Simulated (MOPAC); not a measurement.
# MoHSClO2 (SMILES [O]=[Mo]([OH])(=[S])[Cl]), step by step

Aim: a geometry optimisation (singlet MoHSClO2, AM1), then a calculation of the kind “saddle” (singlet MoHSClO2, AM1), then a saddle-point search (singlet MoHSClO2, AM1), then the harmonic vibrations (singlet MoHSClO2, AM1), then the intrinsic reaction coordinate (singlet MoHSClO2, AM1) of ClHMoO2S. 

Program for the calculation: MOPAC 23.2.5.

## 1. Starting point

The species is MoHSClO2 (6 atoms), meant as a singlet with charge 0. SMILES: `[O]=[Mo]([OH])(=[S])[Cl]`. Geometry: a GFN2-xTB relaxation, a rough one for these elements and not checked as a minimum. This is one conformer, not always the lowest. The run starts from this shape.

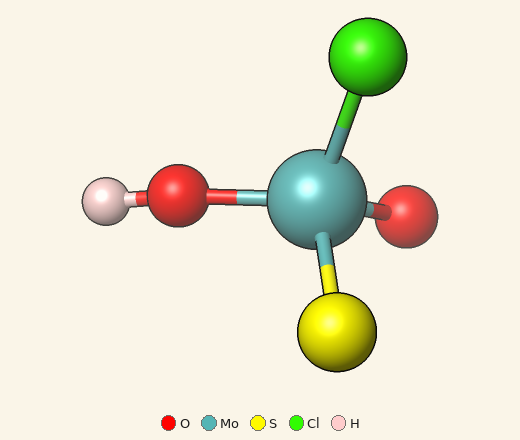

The structure, seen from a chosen angle (oxygen red, molybdenum teal, sulfur yellow, chlorine green, hydrogen pink).

## 2. A geometry optimisation at AM1 (run 1)

job.mop

```
AM1 CYCLES=200 GNORM=0.2 AUX(PRECISION=9) THREADS=1
job ClHMoO2S

O -1.666300 1 -0.871440 1 0.415820 1
Mo -0.380900 1 0.026020 1 -0.058990 1
O 1.196780 1 -0.351870 1 0.604320 1
S -0.216810 1 -0.177700 1 -2.194500 1
Cl -0.930920 1 2.097140 1 0.240960 1
H 1.998150 1 -0.722160 1 0.992380 1
```

On the command line:

```sh
mopac job.mop
```

job.out:

```text
MOPAC v23.2.5
AM1 CALCULATION RESULTS
[...]
 *  GNORM      - EXIT WHEN GRADIENT NORM DROPS BELOW 0.200
[...]
           Empirical Formula: H O2 Mo S Cl  =     6 atoms
      MOLECULAR POINT GROUP   :   C1
[...]
 CYCLE:     1 TIME:   0.008 TIME LEFT:  2.00D  GRAD.:   119.822 HEAT: -107.8680
[...]
 CYCLE:    33 TIME:   0.000 TIME LEFT:  2.00D  GRAD.:     0.190 HEAT: -124.4164
[...]
     SCF FIELD WAS ACHIEVED
[...]
          FINAL HEAT OF FORMATION =       -124.41643 KCAL/MOL =    -520.55836 KJ/MOL
          COSMO AREA              =        132.84 SQUARE ANGSTROMS
          COSMO VOLUME            =        126.00 CUBIC ANGSTROMS
          GRADIENT NORM           =          0.18962          =       0.07741 PER ATOM
          IONIZATION POTENTIAL    =         10.879913 EV
          HOMO LUMO ENERGIES (EV) =        -10.880 -2.192
          NO. OF FILLED LEVELS    =         16
          MOLECULAR WEIGHT        =        196.4597         POINT GROUP:  C1
[...]
              NET ATOMIC CHARGES AND DIPOLE CONTRIBUTIONS
  ATOM NO.   TYPE          CHARGE      No. of ELECS.   s-Pop       p-Pop       d-Pop
    1          O          -0.369057        6.3691     1.89230     4.47676
    2         Mo           1.283297        4.7167     0.66883     0.33811     3.70976
    3          O          -0.496794        6.4968     1.82889     4.66790
    4          S          -0.419544        6.4195     1.93684     4.48270
    5         Cl          -0.285787        7.2858     1.97405     5.31173
    6          H           0.287886        0.7121     0.71211
 DIPOLE           X         Y         Z       TOTAL
 POINT-CHG.     2.208    -0.149     1.147     2.492
 HYBRID         0.656     0.333     0.639     0.974
 SUM            2.863     0.184     1.786     3.380
[...]
 * JOB ENDED NORMALLY *
[...]
```

Wall time 0.14 s (1 thread of AMD EPYC 7R13 (Zen 3), shared host).

Steps, from the record of the run:

```csv
step,energy from the first frame kept (eV),largest force (eV/Å)
0,0.0000,3.7277
2,-0.1966,1.5214
4,-0.2895,1.6593
6,-0.4558,1.3532
8,-0.5702,1.3204
10,-0.6721,0.5201
12,-0.6947,0.1833
14,-0.7015,0.1306
16,-0.7043,0.0597
18,-0.7059,0.1065
20,-0.7090,0.2162
22,-0.7129,0.2205
24,-0.7152,0.1516
26,-0.7168,0.0881
28,-0.7175,0.0238
30,-0.7176,0.0095
32,-0.7176,0.0056
```

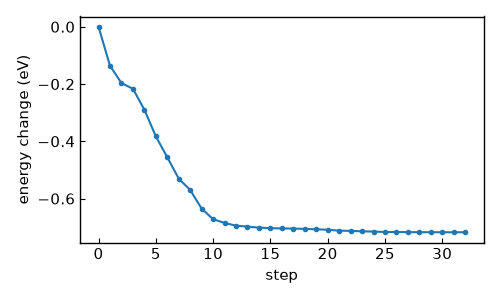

Energy along the run.

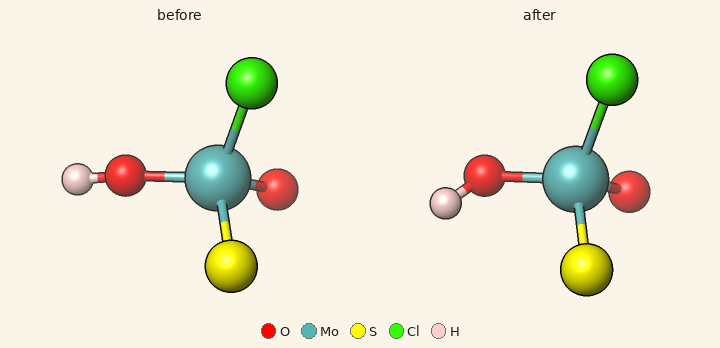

Before and after, at one scale.

After the run. Bond lengths: O1–Mo2 1.639 Å, Mo2–O3 1.827 Å, Mo2–S4 2.098 Å, Mo2–Cl5 2.247 Å, O3–H6 0.973 Å. Angles: O1–Mo2–O3 104.6°, O1–Mo2–S4 107.3°, O1–Mo2–Cl5 108.8°, O3–Mo2–S4 110.6°, O3–Mo2–Cl5 116.1°, S4–Mo2–Cl5 109.0°, Mo2–O3–H6 119.6°.

## 3. A calculation of the kind “saddle” at AM1 (run 3)

calc.mop

```
AM1 SADDLE BAR=0.05 XYZ AUX(PRECISION=9) THREADS=1
ClHMoO2S charge 0

O     -1.569017    -0.910662     0.446543
Mo    -0.374441     0.071015    -0.097231
O      1.124426    -0.495466     0.781538
S     -0.187835    -0.258616    -2.160650
Cl    -0.977762     2.207648     0.251275
H      1.950208    -0.631815     0.284908

O     -1.533997    -1.153968     0.525289
Mo    -0.367976     0.092055    -0.128612
O      1.063913    -0.267004     0.583674
S     -0.113467    -0.150275    -2.196834
Cl    -0.873374     2.239713     0.298758
H     -2.133133    -1.618274    -0.085233
```

On the command line:

```sh
mopac calc.mop
```

calc.out:

```text
MOPAC v23.2.5
AM1 CALCULATION RESULTS
[...]
           Empirical Formula: H O2 Mo S Cl  =     6 atoms
      MOLECULAR POINT GROUP   :   C1
[...]
 GRADIENT NORM       0.178703
[...]
 GRADIENT NORM       2.864523
[...]
 GRADIENT NORM      48.038491
[...]
     SCF FIELD WAS ACHIEVED
[...]
          FINAL HEAT OF FORMATION =        -54.35868 KCAL/MOL =    -227.43670 KJ/MOL
          COSMO AREA              =        132.51 SQUARE ANGSTROMS
          COSMO VOLUME            =        125.90 CUBIC ANGSTROMS
          GRADIENT NORM           =          8.32259          =       3.39768 PER ATOM
          IONIZATION POTENTIAL    =         10.992228 EV
          HOMO LUMO ENERGIES (EV) =        -10.992 -2.489
          NO. OF FILLED LEVELS    =         16
          MOLECULAR WEIGHT        =        196.4597         POINT GROUP:  Cs
[...]
              NET ATOMIC CHARGES AND DIPOLE CONTRIBUTIONS
  ATOM NO.   TYPE          CHARGE      No. of ELECS.   s-Pop       p-Pop       d-Pop
    1          O          -0.529211        6.5292     1.90399     4.62522
    2         Mo           1.246000        4.7540     0.68459     0.35274     3.71667
    3          O          -0.513818        6.5138     1.90489     4.60893
    4          S          -0.376269        6.3763     1.93713     4.43914
    5         Cl          -0.297349        7.2973     1.97380     5.32355
    6          H           0.470647        0.5294     0.52935
 DIPOLE           X         Y         Z       TOTAL
 POINT-CHG.     0.035    -1.918     1.876     2.683
 HYBRID        -0.153     0.404     0.935     1.030
 SUM           -0.118    -1.514     2.810     3.194
[...]
 * JOB ENDED NORMALLY *
[...]
```

Wall time 1.6 s (1 thread of AMD EPYC 7R13 (Zen 3), shared host).

## 4. Base: a saddle-point search at AM1 (run 4)

clhmoo2s.mop

```
am1 gnorm=0.1 ts cycles=150 aux(precision=9) threads=1
ClHMoO2S ts

O     -2.017498 1    -0.862464 1     0.105470 1
Mo    -0.737240 1     0.185088 1    -0.324977 1
O      0.527209 1    -0.743640 1     0.409311 1
S     -0.487080 1     0.106802 1    -2.407412 1
Cl    -0.914156 1     2.303722 1     0.395740 1
H     -0.692751 1    -1.579335 1     0.580812 1
```

On the command line:

```sh
mopac clhmoo2s.mop
```

clhmoo2s.out:

```text
MOPAC v23.2.5
AM1 CALCULATION RESULTS
[...]
 *  GNORM      - EXIT WHEN GRADIENT NORM DROPS BELOW 0.100
[...]
           Empirical Formula: H O2 Mo S Cl  =     6 atoms
      MOLECULAR POINT GROUP   :   Cs
[...]
 CYCLE:     1 TIME:   0.047 TIME LEFT:  2.00D  GRAD.:    43.473 HEAT: -54.12332
[...]
 CYCLE:     9 TIME:   0.008 TIME LEFT:  2.00D  GRAD.:     0.029 HEAT: -53.70940
[...]
     SCF FIELD WAS ACHIEVED
[...]
          FINAL HEAT OF FORMATION =        -53.70940 KCAL/MOL =    -224.72015 KJ/MOL
          COSMO AREA              =        132.09 SQUARE ANGSTROMS
          COSMO VOLUME            =        125.60 CUBIC ANGSTROMS
          GRADIENT NORM           =          0.02863          =       0.01169 PER ATOM
          IONIZATION POTENTIAL    =         11.021578 EV
          HOMO LUMO ENERGIES (EV) =        -11.022 -2.635
          NO. OF FILLED LEVELS    =         16
          MOLECULAR WEIGHT        =        196.4597         POINT GROUP:  Cs
[...]
              NET ATOMIC CHARGES AND DIPOLE CONTRIBUTIONS
  ATOM NO.   TYPE          CHARGE      No. of ELECS.   s-Pop       p-Pop       d-Pop
    1          O          -0.498602        6.4986     1.90576     4.59284
    2         Mo           1.229451        4.7705     0.68243     0.35552     3.73260
    3          O          -0.498659        6.4987     1.90576     4.59290
    4          S          -0.394661        6.3947     1.93805     4.45661
    5         Cl          -0.298430        7.2984     1.97398     5.32445
    6          H           0.460901        0.5391     0.53910
 DIPOLE           X         Y         Z       TOTAL
 POINT-CHG.    -0.037    -2.376     1.368     2.742
 HYBRID        -0.128     0.476     0.909     1.034
 SUM           -0.164    -1.900     2.277     2.970
[...]
 * JOB ENDED NORMALLY *
[...]
```

Run time: 0.12 s. Hardware: 1 thread of AMD EPYC 7R13 (Zen 3), shared host.

Step by step:

```csv
step,energy from the first frame kept (eV),largest force (eV/Å)
0,0.0000,1.3702
1,0.0280,0.1321
2,0.0221,0.1141
3,0.0186,0.1378
4,0.0180,0.0272
5,0.0180,0.0144
6,0.0181,0.0469
7,0.0179,0.0044
8,0.0179,0.0008
```

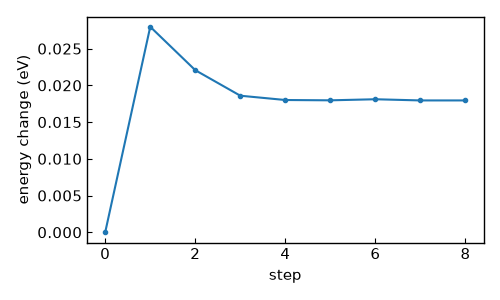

Energy along the run.

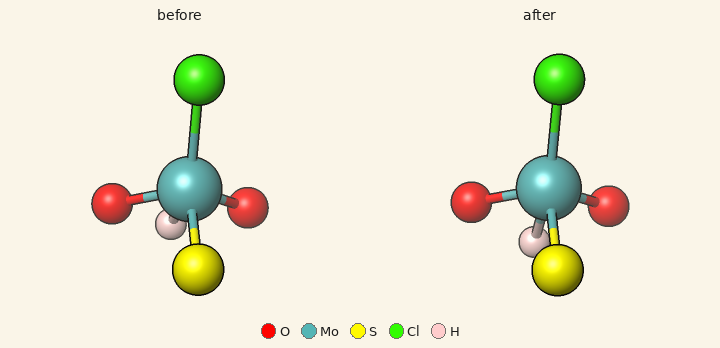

Before and after, at one scale.

After the run. Bond lengths: O1–Mo2 1.715 Å, Mo2–O3 1.715 Å, Mo2–S4 2.102 Å, Mo2–Cl5 2.249 Å, Mo2–H6 1.951 Å. Angles: O1–Mo2–O3 98.4°, O1–Mo2–S4 107.4°, O1–Mo2–Cl5 115.5°, O3–Mo2–S4 107.4°, O3–Mo2–Cl5 115.5°, S4–Mo2–Cl5 111.6°, O1–Mo2–H6 50.9°, O3–Mo2–H6 50.9°, S4–Mo2–H6 101.8°, Cl5–Mo2–H6 146.5°.

## 5. Base: the harmonic vibrations at AM1 (run 5)

job.mop

```
AM1 THERMO FORCE THREADS=1 AUX(PRECISION=6)
frequencies of ClHMoO2S

O -2.036308 1 -0.842017 1 0.119289 1
Mo -0.731586 1 0.187775 1 -0.302967 1
O 0.539741 1 -0.712727 1 0.413879 1
S -0.487351 1 0.070322 1 -2.387672 1
Cl -0.918443 1 2.318887 1 0.390725 1
H -0.695942 1 -1.694376 1 0.211225 1
```

On the command line:

```sh
mopac job.mop
```

job.out:

```text
MOPAC v23.2.5
AM1 CALCULATION RESULTS
[...]
           Empirical Formula: H O2 Mo S Cl  =     6 atoms
      MOLECULAR POINT GROUP   :   Cs
[...]
 DIPOLE           X         Y         Z       TOTAL
 POINT-CHG.    -1.791     2.075     0.030     2.742
 HYBRID        -0.035     0.041    -1.033     1.034
 SUM           -1.826     2.117    -1.003     2.970
          GRADIENT NORM =   0.09560
[...]
         ENERGY IS NOT MEANINGFULL. ZERO POINT ENERGY PRINTED
[...]
 FREQUENCY         -2080.54         Mo2 -- H 6        -100.9% (-92.3%)      0.0%
[...]
 FREQUENCY           139.05         Mo2 -- H 6         +27.5% (142.4%)     86.1%
[...]
 FREQUENCY           661.34         Mo2 -- S 4         +67.4% ( 97.7%)     99.5%
[...]
 FREQUENCY          1090.90         O 1 -- Mo2         +50.2% ( 67.0%)     91.3%
[...]
 FREQUENCY          1098.18         O 1 -- Mo2         +44.8% ( 67.0%)     93.8%
[...]
 FREQUENCY          1533.11         Mo2 -- H 6         +97.6% ( 97.1%)     99.7%
[...]
           FORCE CONSTANT IN CARTESIAN COORDINATES (Millidynes/A)
    ATOM   CHEMICAL       X               Y               Z
   NUMBER   SYMBOL  FORCE CONSTANT  FORCE CONSTANT  FORCE CONSTANT
      1       O        9.024112       -0.112199        0.443934
      2      Mo       10.135662       10.671024        8.545551
      3       O        0.436960        8.474816        0.444071
      4       S        0.868198        1.047075        4.789977
      5      Cl        0.941142        1.211994        2.638879
      6       H       -0.817561       -0.299941        0.192601
[...]
 * JOB ENDED NORMALLY *
[...]
```

Wall time 0.14 s (1 thread of AMD EPYC 7R13 (Zen 3), shared host).

## 6. Base: the intrinsic reaction coordinate at AM1 (path step 0.1 angstrom) (run 6)

calc.mop

```
AM1 X-PRIORITY=0.1 IRC=1* CYCLES=60 AUX(PRECISION=6) THREADS=1
ClHMoO2S, AM1

O -2.036308 1 -0.842017 1 0.119289 1
Mo -0.731586 1 0.187775 1 -0.302967 1
O 0.539741 1 -0.712727 1 0.413879 1
S -0.487351 1 0.070322 1 -2.387672 1
Cl -0.918443 1 2.318887 1 0.390725 1
H -0.695942 1 -1.694376 1 0.211225 1
```

On the command line:

```sh
mopac calc.mop
```

calc.out:

```text
MOPAC v23.2.5
AM1 CALCULATION RESULTS
[...]
          CARTESIAN COORDINATES
    NO.       ATOM           X           Y           Z
     1         O         -2.0363     -0.8420      0.1193
     2        Mo         -0.7316      0.1878     -0.3030
     3         O          0.5397     -0.7127      0.4139
     4         S         -0.4874      0.0703     -2.3877
     5        Cl         -0.9184      2.3189      0.3907
     6         H         -0.6959     -1.6944      0.2112
           Empirical Formula: H O2 Mo S Cl  =     6 atoms
      MOLECULAR POINT GROUP   :   Cs
[...]
 DIPOLE           X         Y         Z       TOTAL
 POINT-CHG.    -1.791     2.075     0.033     2.741
 HYBRID        -0.035     0.041    -1.032     1.034
 SUM           -1.826     2.116    -1.000     2.968
          GRADIENT NORM =   0.10097
[...]
     POINT   POTENTIAL  +  ENERGY LOST   =   TOTAL      ERROR    REF%   MOVEMENT
       1     -53.70940      0.00000        -53.70940   0.00000     1   %  0.0000
[...]
     POINT   POTENTIAL  +  ENERGY LOST   =   TOTAL      ERROR    REF%   MOVEMENT
       1     -53.70937      0.00000        -53.70937   0.00000     1   %  0.0000
[...]
 * JOB ENDED NORMALLY *
[...]
```

Wall time 4.2 s (1 thread of AMD EPYC 7R13 (Zen 3), shared host).

Step by step:

```csv
step,energy from the first frame kept (eV)
0,0.0000
2,0.0053
4,0.0190
6,0.0491
8,0.1056
10,0.2053
12,0.4329
14,0.8154
16,1.3893
18,2.1349
20,2.7974
22,3.0664
24,2.7974
26,2.1349
28,1.3893
30,0.8155
32,0.4330
34,0.2055
36,0.1059
38,0.0493
40,0.0191
42,0.0056
44,0.0003
```

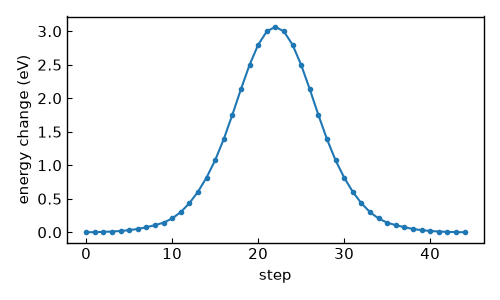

Energy along the run.

## 7. What came out

| quantity | value |
| --- | --- |
| run 1, AM1: dipole moment | 3.38 D |
| run 1, AM1: HOMO energy | -10.88 eV |
| run 1, AM1: LUMO energy | -2.19 eV |
| run 1, AM1: HOMO–LUMO gap | 8.69 eV |
| run 1, AM1: heat of formation | -124.4 kcal/mol |
| run 3, AM1: dipole moment | 3.19 D |
| run 3, AM1: HOMO energy | -10.99 eV |
| run 3, AM1: LUMO energy | -2.49 eV |
| run 3, AM1: HOMO–LUMO gap | 8.50 eV |
| run 3, AM1: heat of formation | -54.4 kcal/mol |
| base, run 4: dipole moment | 2.97 D |
| base, run 4: HOMO energy | -11.02 eV |
| base, run 4: LUMO energy | -2.63 eV |
| base, run 4: HOMO–LUMO gap | 8.39 eV |
| base, run 4: heat of formation | -53.7 kcal/mol |
| base, run 5: heat of formation | -53.7 kcal/mol |
| base, run 5: lowest harmonic wavenumber | 2081i cm⁻¹ (imaginary) |
| base, run 5: highest harmonic wavenumber | 1533 cm⁻¹ |
| base, run 6: heat of formation | -53.7 kcal/mol |

The optimisation (run 1, AM1) took 32 steps and changed the energy by -0.718 eV. 1 mode is imaginary (lowest 2081i cm⁻¹): a first-order saddle point.
